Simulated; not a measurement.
## Run report: CH₄F₂NSi, frequency calculation

CH₄F₂NSi, multiplicity 2, SMILES [CH2][Si](N)(F)F, computed with HF/STO-3G, UHF.

The geometry was optimised with HF/STO-3G. Figures and captions count atoms from 1; the log counts them from 0 in places.

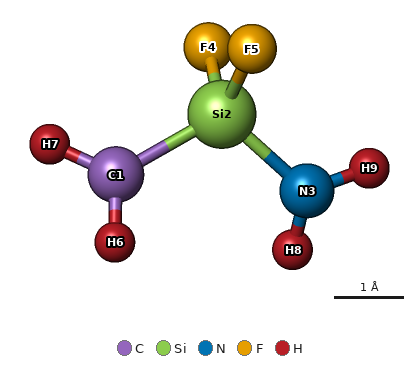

The input geometry (ball-and-stick view, seen at a tilt; atoms are numbered from 1 in the order of the input). Bond lengths as drawn: C–H 1.08 Å, C–Si 1.83 Å, F–Si 1.60 Å, H–N 1.02 Å and N–Si 1.71 Å.

Input:
```yaml
crystal:
  periodic: [false, false, false]
  atoms:
    - {symbol: C, position_ang: [-0.778129, 1.133298, -0.666525]}
    - {symbol: Si, position_ang: [0.551334, -0.041053, -0.221553]}
    - {symbol: "N", position_ang: [0.075143, -0.962101, 1.132233]}
    - {symbol: F, position_ang: [0.913375, -0.971359, -1.474406]}
    - {symbol: F, position_ang: [1.924681, 0.702299, 0.130610]}
    - {symbol: H, position_ang: [-1.494706, 1.495770, 0.055190]}
    - {symbol: H, position_ang: [-0.878521, 1.553508, -1.656227]}
    - {symbol: H, position_ang: [-0.897156, -1.240718, 1.224012]}
    - {symbol: H, position_ang: [0.672778, -1.715944, 1.459566]}
basis:
  gaussian: {orbitals: STO-3G}
magnetization: {spin_polarized: true, initial_magnetization: 1}
hamiltonian: {xc: hf}
phonons: {temperatures: {t_min: 298.15, t_max: 298.15, t_step: 1}}
```

Run on 1 thread of Intel Xeon @ 2.50GHz (Skylake/Cascade Lake), 64 GiB of memory available, shared host.

Launched with:
```bash
dft run molecule.yaml --threads 1 --pin off --max-ram 3480MiB --events-out events.jsonl --progress --plain --runs-dir runs
```

Log:
```
Functional definition: HF
  name "HF"
  exchange = exact_x
  correlation = 0
472 factors; integrals over basis functions are off by at most 9.3e-6 eV
mean field evaluation 1: about -15648.4478 eV, gradient 1.8e1 eV
mean field evaluation 2: about -15648.5283 eV, gradient 1.8e1 eV
mean field evaluation 4: about -15651.4117 eV, gradient 1.4e0 eV
mean field evaluation 8: about -15651.4411 eV, gradient 1.7e-2 eV
mean field -15651.44106103 eV, -575.1798500649 hartree, gradient 4.6e-5 eV, S^2 0.765150; 0 other end points of the search recorded, 0 dependent functions left out
the calculation of the forces begins
reference -15651.44106103 eV, -575.1798500649 hartree; 25, 24 occupied and 8, 9 virtual orbitals, 472 factors
these checks for a lower state are left out or cut short: stability, starts, cluster_reference, orbital_swaps, neighbouring_geometries, increment
472 factors; integrals over basis functions are off by at most 9.3e-6 eV
mean field evaluation 16: about -15651.4409 eV, gradient 1.5e-6 eV
mean field -15651.44092411 eV, -575.1798450333 hartree, gradient 1.6e-6 eV, S^2 0.765146; 0 other end points of the search recorded, 0 dependent functions left out
[... from here on the field's lines of each further geometry are left out, up to the last ...]
the calculation of the forces begins
reference -15651.44103415 eV, -575.1798490771 hartree; 25, 24 occupied and 8, 9 virtual orbitals, 472 factors
these checks for a lower state are left out or cut short: stability, starts, cluster_reference, orbital_swaps, neighbouring_geometries, increment
472 factors; integrals over basis functions are off by at most 9.3e-6 eV
mean field evaluation 384: about -15651.4408 eV, gradient 1.5e-1 eV
mean field -15651.44103352 eV, -575.1798490541 hartree, gradient 1.6e-6 eV, S^2 0.765149; 0 other end points of the search recorded, 0 dependent functions left out
the calculation of the forces begins
reference -15651.44103352 eV, -575.1798490541 hartree; 25, 24 occupied and 8, 9 virtual orbitals, 472 factors
Total energy: -15651.44106103 eV, -575.1798500649 hartree
Atom 0 at    -0.778129     1.133298    -0.666525 Å, force    -0.000293     0.000009    -0.000011 eV/Å
Atom 1 at     0.551334    -0.041053    -0.221553 Å, force     0.000414    -0.000358     0.000121 eV/Å
Atom 2 at     0.075143    -0.962101     1.132233 Å, force     0.000177     0.000020    -0.000711 eV/Å
Atom 3 at     0.913375    -0.971359    -1.474406 Å, force    -0.000109     0.000128     0.000286 eV/Å
Atom 4 at     1.924681     0.702299     0.130610 Å, force    -0.000111     0.000059    -0.000088 eV/Å
Atom 5 at    -1.494706     1.495770     0.055190 Å, force     0.000017     0.000028    -0.000084 eV/Å
Atom 6 at    -0.878521     1.553508    -1.656227 Å, force     0.000079    -0.000023     0.000223 eV/Å
Atom 7 at    -0.897156    -1.240718     1.224012 Å, force     0.000081     0.000064     0.000111 eV/Å
Atom 8 at     0.672778    -1.715944     1.459566 Å, force    -0.000255     0.000072     0.000153 eV/Å
Dipole moment:    -0.310820    -0.111626     0.023403 e Å
Vibrations: 65.88 161.60 239.63 273.63 310.41 357.71 370.51 415.05 445.20 774.58 899.82 960.48 1047.95 1069.74 1128.43 1715.52 1977.96 3623.73 3786.57 4026.48 4206.43 cm⁻¹, zero-point energy 1.726933 eV
```

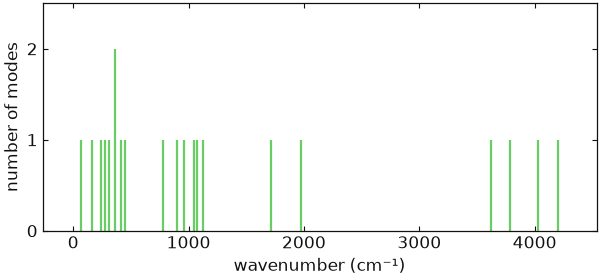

Harmonic vibrational wavenumbers from the force constants; neighbouring modes closer than 19 cm⁻¹ are counted in one stick. 21 modes from 66 to 4206 cm⁻¹, none imaginary.

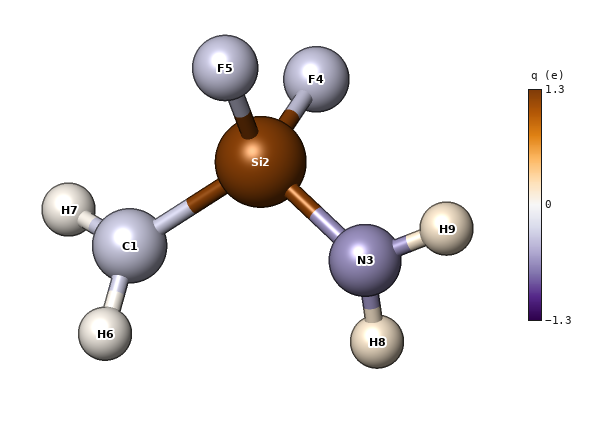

Mulliken charges, as the colour of each atom (ball-and-stick view, seen at a tilt; atoms are numbered from 1 in the order of the input). By element: C −0.33, Si +1.26, N −0.64, F −0.35 and H +0.05 to +0.15 e.

Key numbers:

| quantity | value |
| --- | --- |
| outcome | converged |
| total energy | −575.179850 hartree |
| basis functions | 33 |
| largest force | 0.001 eV/Å |
| ⟨S²⟩ | 0.765 |
| zero-point energy | 0.063464 hartree |
| dipole moment | 1.59 D |
| wavenumbers, lowest and highest | 66 and 4206 cm⁻¹ |
| wall time | 45 s |
| peak memory | 0.11 GiB |
